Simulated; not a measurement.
## Molecular dynamics, with input and output: SiPH$_{5}$OF$_{2}$ (part 1 of 3)

- system: SiPH$_{5}$OF$_{2}$
- method: RKS CAM-B3LYP-D4/def2-SVP

It belongs to a series of runs on one base structure; here: dynamics from the highest image of the converged band. Figures and captions count atoms from 1; the log counts them from 0 in places.

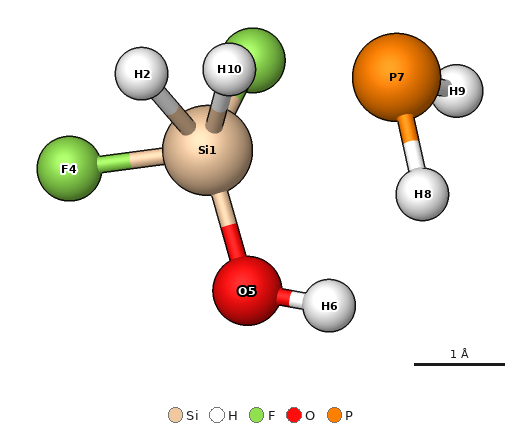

Figure 1. The input geometry (ball-and-stick view, seen at a tilt; atoms are numbered from 1 in the order of the input).

**Key numbers**

```tsv
quantity	value
outcome	finished
mean temperature over the second half	2530 K
trajectory	200 steps, 100 fs
ensemble	nve
temperature in the input	100.0 K
time step	0.5 fs
potential energy (last step)	−24719.4946 eV
mean-field energy (last step)	−24719.3845 eV
largest force (length of the vector) (last step)	3.015 eV/Å
hardware	4 threads of Arm Neoverse V1, 24 GiB of memory available, shared host
wall time	5 min (CPU time 19 min)
peak memory	0.25 GiB
```

So short a trajectory is not equilibrated.

**Input file**
```yaml
crystal:
  periodic: [false, false, false]
  atoms:
    - { symbol: Si, position_ang: [0.052916, -0.172652, 0.151576] }
    - { symbol: H, position_ang: [0.217845, 0.22671, 1.788982] }
    - { symbol: F, position_ang: [1.355717, 0.265801, -0.678281] }
    - { symbol: F, position_ang: [-0.776259, 1.213619, 0.12724] }
    - { symbol: O, position_ang: [-1.100794, -1.171774, -0.416621] }
    - { symbol: H, position_ang: [-0.855786, -2.099644, -0.500005] }
    - { symbol: P, position_ang: [1.519359, -2.180653, 1.028448] }
    - { symbol: H, position_ang: [0.447757, -3.11558, 0.945215] }
    - { symbol: H, position_ang: [1.924437, -2.27081, -0.328384] }
    - { symbol: H, position_ang: [0.707211, -0.606517, 1.607629] }
basis:
  gaussian: { orbitals: def2-SVP }
hamiltonian:
  xc: cam_b3lyp
  dispersion: d4
md:
  timestep: 0.5
  n_steps: 200
  ensemble: nve
  temperature: 100.0
  initial_velocities: maxwell_boltzmann
  seed: 7557
```

Run as:
```bash
dft run input.yaml --threads 4 --pin off --max-ram 5120MiB --backend cpu --events-out ev --progress --plain --runs-dir out
```

**Log**
```
Engine: dft, aarch64-unknown-linux-gnu
Functional definition: CAM-B3LYP
  parameter alpha = 0.19
  parameter beta = 0.46
  parameter omega = 0.33/bohr
  parameter ac = 0.81
  exchange = (1 - alpha - beta)*b88_x + beta*b88_x_sr(omega) + alpha*exact_x + beta*exact_x_lr(omega)
  correlation = (1 - ac)*vwn5_c + ac*lyp_c
1038 factors; integrals over basis functions are off by at most 3.8e-4 eV
360 factors; integrals over basis functions are off by at most 7.2e-7 eV
mean field evaluation 1: about -24711.0034 eV, gradient 5.9e1 eV
mean field evaluation 2: about -24707.6304 eV, gradient 7.6e1 eV
mean field evaluation 4: about -24716.7623 eV, gradient 2.3e0 eV
mean field evaluation 8: about -24716.7786 eV, gradient 1.2e-1 eV
mean field evaluation 16: about -24716.7786 eV, gradient 6.0e-5 eV
mean field -24716.77861413 eV, -908.3248604352 hartree, gradient 6.0e-5 eV, S^2 0.000000; 0 other end points of the search recorded, 0 dependent functions left out
the calculation of the forces begins
reference -24716.77872308 eV, -908.3248644390 hartree; 30, 30 occupied and 73, 73 virtual orbitals, 1038 factors
md step     0: t =     0.00 fs  T =   100.0 K  F+E_penalty+E_count = -24716.97006293 eV  E_kin = 0.103408 eV  conserved = -24716.86665493 eV  (27 SCF iters)
these checks for a lower state are left out or cut short: starts, cluster_reference, orbital_swaps, neighbouring_geometries, increment
1038 factors; integrals over basis functions are off by at most 3.8e-4 eV
360 factors; integrals over basis functions are off by at most 7.1e-7 eV
mean field -24716.77707519 eV, -908.3248038800 hartree, gradient 4.5e-5 eV, S^2 0.000000; 0 other end points of the search recorded, 0 dependent functions left out
the calculation of the forces begins
reference -24716.77718421 eV, -908.3248078865 hartree; 30, 30 occupied and 73, 73 virtual orbitals, 1038 factors
md step     1: t =     0.50 fs  T =    98.7 K  F+E_penalty+E_count = -24716.96864472 eV  E_kin = 0.102026 eV  conserved = -24716.86661830 eV  (28 SCF iters)
[... from here on the SCF iterations and repeated set-up lines of each step are left out, up to the last step ...]
md step     2: t =     1.00 fs  T =    95.0 K  F+E_penalty+E_count = -24716.96481004 eV  E_kin = 0.098266 eV  conserved = -24716.86654448 eV  (28 SCF iters)
md step     3: t =     1.50 fs  T =    90.1 K  F+E_penalty+E_count = -24716.95966973 eV  E_kin = 0.093209 eV  conserved = -24716.86646111 eV  (28 SCF iters)
md step     4: t =     2.00 fs  T =    85.2 K  F+E_penalty+E_count = -24716.95449282 eV  E_kin = 0.088095 eV  conserved = -24716.86639806 eV  (28 SCF iters)
md step     5: t =     2.50 fs  T =    81.1 K  F+E_penalty+E_count = -24716.95025000 eV  E_kin = 0.083879 eV  conserved = -24716.86637069 eV  (28 SCF iters)
md step     6: t =     3.00 fs  T =    78.3 K  F+E_penalty+E_count = -24716.94737662 eV  E_kin = 0.081005 eV  conserved = -24716.86637203 eV  (28 SCF iters)
md step     7: t =     3.50 fs  T =    76.9 K  F+E_penalty+E_count = -24716.94587292 eV  E_kin = 0.079493 eV  conserved = -24716.86637956 eV  (28 SCF iters)
md step     8: t =     4.00 fs  T =    76.7 K  F+E_penalty+E_count = -24716.94564189 eV  E_kin = 0.079271 eV  conserved = -24716.86637084 eV  (28 SCF iters)
md step     9: t =     4.50 fs  T =    77.8 K  F+E_penalty+E_count = -24716.94683279 eV  E_kin = 0.080497 eV  conserved = -24716.86633596 eV  (28 SCF iters)
md step    10: t =     5.00 fs  T =    81.0 K  F+E_penalty+E_count = -24716.94999814 eV  E_kin = 0.083718 eV  conserved = -24716.86628001 eV  (28 SCF iters)
md step    11: t =     5.50 fs  T =    86.8 K  F+E_penalty+E_count = -24716.95602089 eV  E_kin = 0.089803 eV  conserved = -24716.86621745 eV  (28 SCF iters)
md step    12: t =     6.00 fs  T =    96.4 K  F+E_penalty+E_count = -24716.96589787 eV  E_kin = 0.099735 eV  conserved = -24716.86616243 eV  (28 SCF iters)
md step    13: t =     6.50 fs  T =   110.6 K  F+E_penalty+E_count = -24716.98052060 eV  E_kin = 0.114398 eV  conserved = -24716.86612225 eV  (28 SCF iters)
md step    14: t =     7.00 fs  T =   130.0 K  F+E_penalty+E_count = -24717.00056402 eV  E_kin = 0.134470 eV  conserved = -24716.86609438 eV  (28 SCF iters)
md step    15: t =     7.50 fs  T =   155.2 K  F+E_penalty+E_count = -24717.02653416 eV  E_kin = 0.160466 eV  conserved = -24716.86606785 eV  (28 SCF iters)
md step    16: t =     8.00 fs  T =   186.6 K  F+E_penalty+E_count = -24717.05895324 eV  E_kin = 0.192924 eV  conserved = -24716.86602945 eV  (27 SCF iters)
md step    17: t =     8.50 fs  T =   224.9 K  F+E_penalty+E_count = -24717.09858420 eV  E_kin = 0.232610 eV  conserved = -24716.86597394 eV  (27 SCF iters)
md step    18: t =     9.00 fs  T =   271.4 K  F+E_penalty+E_count = -24717.14652903 eV  E_kin = 0.280610 eV  conserved = -24716.86591929 eV  (27 SCF iters)
md step    19: t =     9.50 fs  T =   326.9 K  F+E_penalty+E_count = -24717.20398699 eV  E_kin = 0.338070 eV  conserved = -24716.86591747 eV  (28 SCF iters, 3 dispersion substeps)
md step    20: t =    10.00 fs  T =   392.1 K  F+E_penalty+E_count = -24717.27150369 eV  E_kin = 0.405447 eV  conserved = -24716.86605711 eV  (26 SCF iters, 3 dispersion substeps)
md step    21: t =    10.50 fs  T =   465.4 K  F+E_penalty+E_count = -24717.34769912 eV  E_kin = 0.481251 eV  conserved = -24716.86644856 eV  (26 SCF iters, 3 dispersion substeps)
md step    22: t =    11.00 fs  T =   542.1 K  F+E_penalty+E_count = -24717.42772797 eV  E_kin = 0.560544 eV  conserved = -24716.86718385 eV  (26 SCF iters, 3 dispersion substeps)
md step    23: t =    11.50 fs  T =   612.9 K  F+E_penalty+E_count = -24717.50208315 eV  E_kin = 0.633810 eV  conserved = -24716.86827268 eV  (26 SCF iters, 3 dispersion substeps)
md step    24: t =    12.00 fs  T =   664.5 K  F+E_penalty+E_count = -24717.55672432 eV  E_kin = 0.687175 eV  conserved = -24716.86954967 eV  (26 SCF iters, 3 dispersion substeps)
md step    25: t =    12.50 fs  T =   682.0 K  F+E_penalty+E_count = -24717.57585680 eV  E_kin = 0.705270 eV  conserved = -24716.87058720 eV  (26 SCF iters, 3 dispersion substeps)
md step    26: t =    13.00 fs  T =   655.5 K  F+E_penalty+E_count = -24717.54850446 eV  E_kin = 0.677791 eV  conserved = -24716.87071382 eV  (25 SCF iters, 3 dispersion substeps)
md step    27: t =    13.50 fs  T =   588.8 K  F+E_penalty+E_count = -24717.47818166 eV  E_kin = 0.608838 eV  conserved = -24716.86934407 eV  (25 SCF iters, 3 dispersion substeps)
md step    28: t =    14.00 fs  T =   506.6 K  F+E_penalty+E_count = -24717.39050133 eV  E_kin = 0.523863 eV  conserved = -24716.86663835 eV  (25 SCF iters, 3 dispersion substeps)
md step    29: t =    14.50 fs  T =   450.1 K  F+E_penalty+E_count = -24717.32934763 eV  E_kin = 0.465409 eV  conserved = -24716.86393908 eV  (26 SCF iters, 3 dispersion substeps)
md step    30: t =    15.00 fs  T =   457.8 K  F+E_penalty+E_count = -24717.33642908 eV  E_kin = 0.473377 eV  conserved = -24716.86305234 eV  (26 SCF iters, 3 dispersion substeps)
md step    31: t =    15.50 fs  T =   542.1 K  F+E_penalty+E_count = -24717.42522829 eV  E_kin = 0.560601 eV  conserved = -24716.86462722 eV  (26 SCF iters, 3 dispersion substeps)
md step    32: t =    16.00 fs  T =   681.1 K  F+E_penalty+E_count = -24717.57182173 eV  E_kin = 0.704309 eV  conserved = -24716.86751236 eV  (26 SCF iters, 3 dispersion substeps)
md step    33: t =    16.50 fs  T =   833.0 K  F+E_penalty+E_count = -24717.73128324 eV  E_kin = 0.861337 eV  conserved = -24716.86994590 eV  (26 SCF iters, 3 dispersion substeps)
md step    34: t =    17.00 fs  T =   959.9 K  F+E_penalty+E_count = -24717.86356760 eV  E_kin = 0.992586 eV  conserved = -24716.87098145 eV  (26 SCF iters, 3 dispersion substeps)
md step    35: t =    17.50 fs  T =  1042.4 K  F+E_penalty+E_count = -24717.94865904 eV  E_kin = 1.077936 eV  conserved = -24716.87072287 eV  (26 SCF iters, 3 dispersion substeps)
md step    36: t =    18.00 fs  T =  1079.9 K  F+E_penalty+E_count = -24717.98642924 eV  E_kin = 1.116676 eV  conserved = -24716.86975291 eV  (26 SCF iters, 3 dispersion substeps)
md step    37: t =    18.50 fs  T =  1083.1 K  F+E_penalty+E_count = -24717.98865783 eV  E_kin = 1.120042 eV  conserved = -24716.86861536 eV  (26 SCF iters, 3 dispersion substeps)
md step    38: t =    19.00 fs  T =  1066.9 K  F+E_penalty+E_count = -24717.97088335 eV  E_kin = 1.103255 eV  conserved = -24716.86762839 eV  (27 SCF iters, 3 dispersion substeps)
md step    39: t =    19.50 fs  T =  1044.8 K  F+E_penalty+E_count = -24717.94727627 eV  E_kin = 1.080371 eV  conserved = -24716.86690562 eV  (27 SCF iters, 3 dispersion substeps)
md step    40: t =    20.00 fs  T =  1027.1 K  F+E_penalty+E_count = -24717.92855527 eV  E_kin = 1.062123 eV  conserved = -24716.86643253 eV  (28 SCF iters, 3 dispersion substeps)
md step    41: t =    20.50 fs  T =  1021.0 K  F+E_penalty+E_count = -24717.92191825 eV  E_kin = 1.055780 eV  conserved = -24716.86613865 eV  (27 SCF iters, 3 dispersion substeps)
md step    42: t =    21.00 fs  T =  1030.8 K  F+E_penalty+E_count = -24717.93191416 eV  E_kin = 1.065961 eV  conserved = -24716.86595365 eV  (27 SCF iters, 3 dispersion substeps)
md step    43: t =    21.50 fs  T =  1059.5 K  F+E_penalty+E_count = -24717.96140953 eV  E_kin = 1.095572 eV  conserved = -24716.86583785 eV  (27 SCF iters, 3 dispersion substeps)
md step    44: t =    22.00 fs  T =  1108.6 K  F+E_penalty+E_count = -24718.01213903 eV  E_kin = 1.146345 eV  conserved = -24716.86579425 eV  (28 SCF iters, 3 dispersion substeps)
md step    45: t =    22.50 fs  T =  1178.6 K  F+E_penalty+E_count = -24718.08465051 eV  E_kin = 1.218788 eV  conserved = -24716.86586230 eV  (28 SCF iters, 3 dispersion substeps)
md step    46: t =    23.00 fs  T =  1268.4 K  F+E_penalty+E_count = -24718.17773137 eV  E_kin = 1.311630 eV  conserved = -24716.86610148 eV  (26 SCF iters, 3 dispersion substeps)
md step    47: t =    23.50 fs  T =  1374.2 K  F+E_penalty+E_count = -24718.28757893 eV  E_kin = 1.421014 eV  conserved = -24716.86656540 eV  (26 SCF iters, 3 dispersion substeps)
md step    48: t =    24.00 fs  T =  1489.1 K  F+E_penalty+E_count = -24718.40709314 eV  E_kin = 1.539825 eV  conserved = -24716.86726811 eV  (26 SCF iters, 3 dispersion substeps)
md step    49: t =    24.50 fs  T =  1603.0 K  F+E_penalty+E_count = -24718.52575235 eV  E_kin = 1.657604 eV  conserved = -24716.86814793 eV  (26 SCF iters, 3 dispersion substeps)
md step    50: t =    25.00 fs  T =  1703.5 K  F+E_penalty+E_count = -24718.63062939 eV  E_kin = 1.761601 eV  conserved = -24716.86902836 eV  (26 SCF iters, 3 dispersion substeps)
md step    51: t =    25.50 fs  T =  1778.9 K  F+E_penalty+E_count = -24718.70917292 eV  E_kin = 1.839556 eV  conserved = -24716.86961710 eV  (25 SCF iters, 3 dispersion substeps)
md step    52: t =    26.00 fs  T =  1822.0 K  F+E_penalty+E_count = -24718.75372980 eV  E_kin = 1.884142 eV  conserved = -24716.86958810 eV  (25 SCF iters, 3 dispersion substeps)
md step    53: t =    26.50 fs  T =  1835.0 K  F+E_penalty+E_count = -24718.76629293 eV  E_kin = 1.897515 eV  conserved = -24716.86877782 eV  (25 SCF iters, 3 dispersion substeps)
md step    54: t =    27.00 fs  T =  1830.7 K  F+E_penalty+E_count = -24718.76048075 eV  E_kin = 1.893060 eV  conserved = -24716.86742085 eV  (25 SCF iters, 3 dispersion substeps)
md step    55: t =    27.50 fs  T =  1829.1 K  F+E_penalty+E_count = -24718.75757959 eV  E_kin = 1.891386 eV  conserved = -24716.86619389 eV  (25 SCF iters, 3 dispersion substeps)
md step    56: t =    28.00 fs  T =  1847.7 K  F+E_penalty+E_count = -24718.77649626 eV  E_kin = 1.910672 eV  conserved = -24716.86582427 eV  (25 SCF iters, 3 dispersion substeps)
md step    57: t =    28.50 fs  T =  1892.3 K  F+E_penalty+E_count = -24718.82331480 eV  E_kin = 1.956817 eV  conserved = -24716.86649770 eV  (25 SCF iters, 3 dispersion substeps)
md step    58: t =    29.00 fs  T =  1954.4 K  F+E_penalty+E_count = -24718.88865060 eV  E_kin = 2.020970 eV  conserved = -24716.86768072 eV  (25 SCF iters, 3 dispersion substeps)
md step    59: t =    29.50 fs  T =  2017.8 K  F+E_penalty+E_count = -24718.95516527 eV  E_kin = 2.086568 eV  conserved = -24716.86859678 eV  (25 SCF iters, 3 dispersion substeps)
md step    60: t =    30.00 fs  T =  2069.3 K  F+E_penalty+E_count = -24719.00869897 eV  E_kin = 2.139865 eV  conserved = -24716.86883381 eV  (25 SCF iters, 3 dispersion substeps)
md step    61: t =    30.50 fs  T =  2104.3 K  F+E_penalty+E_count = -24719.04451048 eV  E_kin = 2.175999 eV  conserved = -24716.86851146 eV  (25 SCF iters, 3 dispersion substeps)
md step    62: t =    31.00 fs  T =  2125.5 K  F+E_penalty+E_count = -24719.06598460 eV  E_kin = 2.197968 eV  conserved = -24716.86801674 eV  (27 SCF iters, 3 dispersion substeps)
md step    63: t =    31.50 fs  T =  2138.7 K  F+E_penalty+E_count = -24719.07928526 eV  E_kin = 2.211619 eV  conserved = -24716.86766654 eV  (25 SCF iters, 3 dispersion substeps)
md step    64: t =    32.00 fs  T =  2148.0 K  F+E_penalty+E_count = -24719.08876383 eV  E_kin = 2.221214 eV  conserved = -24716.86755005 eV  (27 SCF iters, 3 dispersion substeps)
md step    65: t =    32.50 fs  T =  2154.5 K  F+E_penalty+E_count = -24719.09554030 eV  E_kin = 2.227970 eV  conserved = -24716.86757041 eV  (26 SCF iters, 3 dispersion substeps)
md step    66: t =    33.00 fs  T =  2157.7 K  F+E_penalty+E_count = -24719.09880837 eV  E_kin = 2.231233 eV  conserved = -24716.86757487 eV  (26 SCF iters, 3 dispersion substeps)
md step    67: t =    33.50 fs  T =  2157.1 K  F+E_penalty+E_count = -24719.09806428 eV  E_kin = 2.230608 eV  conserved = -24716.86745629 eV  (26 SCF iters, 3 dispersion substeps)
md step    68: t =    34.00 fs  T =  2154.1 K  F+E_penalty+E_count = -24719.09471040 eV  E_kin = 2.227515 eV  conserved = -24716.86719576 eV  (26 SCF iters, 3 dispersion substeps)
md step    69: t =    34.50 fs  T =  2152.2 K  F+E_penalty+E_count = -24719.09236847 eV  E_kin = 2.225520 eV  conserved = -24716.86684871 eV  (26 SCF iters, 3 dispersion substeps)
md step    70: t =    35.00 fs  T =  2156.0 K  F+E_penalty+E_count = -24719.09603855 eV  E_kin = 2.229525 eV  conserved = -24716.86651369 eV  (26 SCF iters, 3 dispersion substeps)
md step    71: t =    35.50 fs  T =  2170.4 K  F+E_penalty+E_count = -24719.11061239 eV  E_kin = 2.244326 eV  conserved = -24716.86628637 eV  (26 SCF iters, 3 dispersion substeps)
md step    72: t =    36.00 fs  T =  2198.2 K  F+E_penalty+E_count = -24719.13938471 eV  E_kin = 2.273152 eV  conserved = -24716.86623283 eV  (26 SCF iters, 3 dispersion substeps)
md step    73: t =    36.50 fs  T =  2240.3 K  F+E_penalty+E_count = -24719.18303560 eV  E_kin = 2.316658 eV  conserved = -24716.86637760 eV  (26 SCF iters, 3 dispersion substeps)
md step    74: t =    37.00 fs  T =  2294.4 K  F+E_penalty+E_count = -24719.23926477 eV  E_kin = 2.372553 eV  conserved = -24716.86671199 eV  (25 SCF iters, 3 dispersion substeps)
md step    75: t =    37.50 fs  T =  2355.4 K  F+E_penalty+E_count = -24719.30293843 eV  E_kin = 2.435723 eV  conserved = -24716.86721568 eV  (24 SCF iters, 3 dispersion substeps)
md step    76: t =    38.00 fs  T =  2416.3 K  F+E_penalty+E_count = -24719.36649419 eV  E_kin = 2.498641 eV  conserved = -24716.86785283 eV  (25 SCF iters, 3 dispersion substeps)
md step    77: t =    38.50 fs  T =  2468.0 K  F+E_penalty+E_count = -24719.42061543 eV  E_kin = 2.552066 eV  conserved = -24716.86854988 eV  (25 SCF iters, 3 dispersion substeps)
md step    78: t =    39.00 fs  T =  2501.1 K  F+E_penalty+E_count = -24719.45553005 eV  E_kin = 2.586378 eV  conserved = -24716.86915202 eV  (24 SCF iters, 3 dispersion substeps)
md step    79: t =    39.50 fs  T =  2508.6 K  F+E_penalty+E_count = -24719.46347445 eV  E_kin = 2.594062 eV  conserved = -24716.86941233 eV  (25 SCF iters, 3 dispersion substeps)
md step    80: t =    40.00 fs  T =  2488.5 K  F+E_penalty+E_count = -24719.44237322 eV  E_kin = 2.573304 eV  conserved = -24716.86906937 eV  (25 SCF iters, 3 dispersion substeps)
md step    81: t =    40.50 fs  T =  2448.0 K  F+E_penalty+E_count = -24719.39943403 eV  E_kin = 2.531380 eV  conserved = -24716.86805433 eV  (25 SCF iters, 3 dispersion substeps)
md step    82: t =    41.00 fs  T =  2403.0 K  F+E_penalty+E_count = -24719.35163804 eV  E_kin = 2.484927 eV  conserved = -24716.86671058 eV  (24 SCF iters, 3 dispersion substeps)
md step    83: t =    41.50 fs  T =  2373.5 K  F+E_penalty+E_count = -24719.32018677 eV  E_kin = 2.454433 eV  conserved = -24716.86575414 eV  (24 SCF iters, 3 dispersion substeps)
md step    84: t =    42.00 fs  T =  2373.2 K  F+E_penalty+E_count = -24719.31990522 eV  E_kin = 2.454108 eV  conserved = -24716.86579712 eV  (25 SCF iters, 3 dispersion substeps)
```
